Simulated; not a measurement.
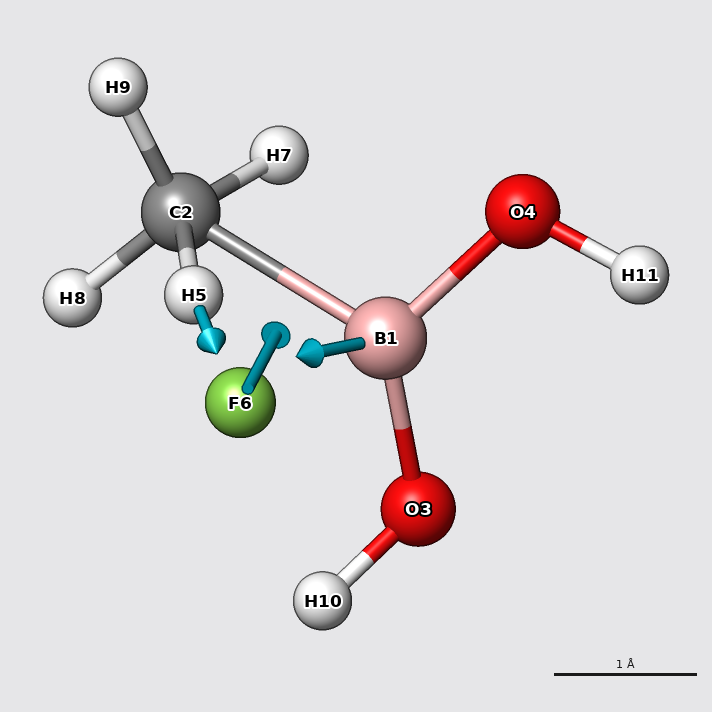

Arrows show the forces on the atoms, 0.6 Å of arrow for 1 eV/Å; forces under a tenth of the largest aren't drawn. Level of theory: PBE0-D4/def2-SVP.

**On which atom is the force largest, and how large is it?**

On F6: 1.81 eV/Å.

List the force components in the frame of the picture (x right, y up, z towards the viewer), in eV/Å.

```json
{"atom": "B1", "Fx": "−0.77", "Fy": "−0.16", "Fz": "0.87"}
{"atom": "C2", "Fx": "0.17", "Fy": "−0.06", "Fz": "0.01"}
{"atom": "O3", "Fx": "0.00", "Fy": "−0.01", "Fz": "0.00"}
{"atom": "O4", "Fx": "−0.01", "Fy": "−0.01", "Fz": "−0.01"}
{"atom": "H5", "Fx": "0.21", "Fy": "−0.53", "Fz": "0.73"}
{"atom": "F6", "Fx": "0.40", "Fy": "0.76", "Fz": "−1.59"}
{"atom": "H7", "Fx": "0.00", "Fy": "0.00", "Fz": "0.00"}
{"atom": "H8", "Fx": "0.00", "Fy": "0.00", "Fz": "0.00"}
{"atom": "H9", "Fx": "0.00", "Fy": "−0.01", "Fz": "−0.01"}
{"atom": "H10", "Fx": "0.00", "Fy": "0.00", "Fz": "0.00"}
{"atom": "H11", "Fx": "−0.01", "Fy": "0.00", "Fz": "0.00"}
```

Run time: the PBE0-D4/def2-SVP run behind this (11 atoms in its input) took 71 s (wall time) on 4 threads of Intel Xeon Platinum 8259CL. The command was `dft run in.yaml --threads 4 --pin off --events-out ev --progress --plain --max-ram 9574MiB`. The host was shared, so the time is rough. The program was a development build.
